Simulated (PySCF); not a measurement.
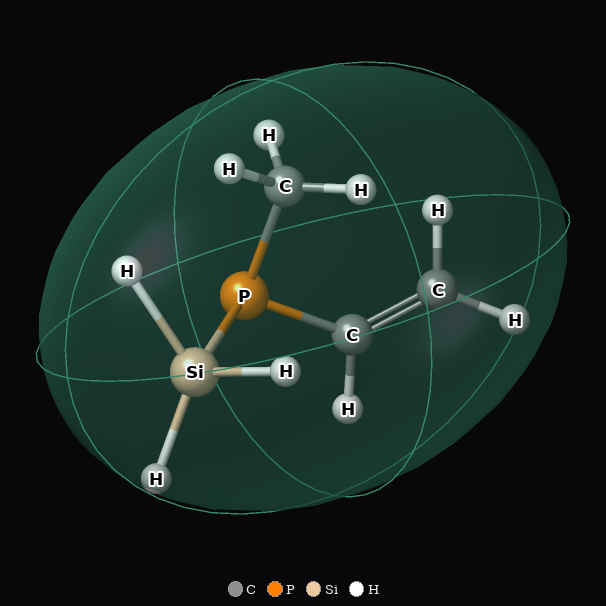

The ellipsoid shows the static dipole polarisability: its half-axes are proportional to the principal values. Geometry: a distorted geometry made from a computed GFN2-xTB structure, not a minimum. Method: B3LYP/def2-SVPD (PySCF 2.14.0).

Question: How large and how anisotropic is the polarisability?

Answer: Principal values 83.8, 94.3, 135.4 bohr³; mean 104.5 bohr³ (15.48 Å³); anisotropy 47.2 bohr³, so the longest axis is 1.62 times the shortest.

Timing: the TDDFT B3LYP/def2-SVPD run behind this (14 atoms in its input) took 46 s on one thread (processor not recorded).
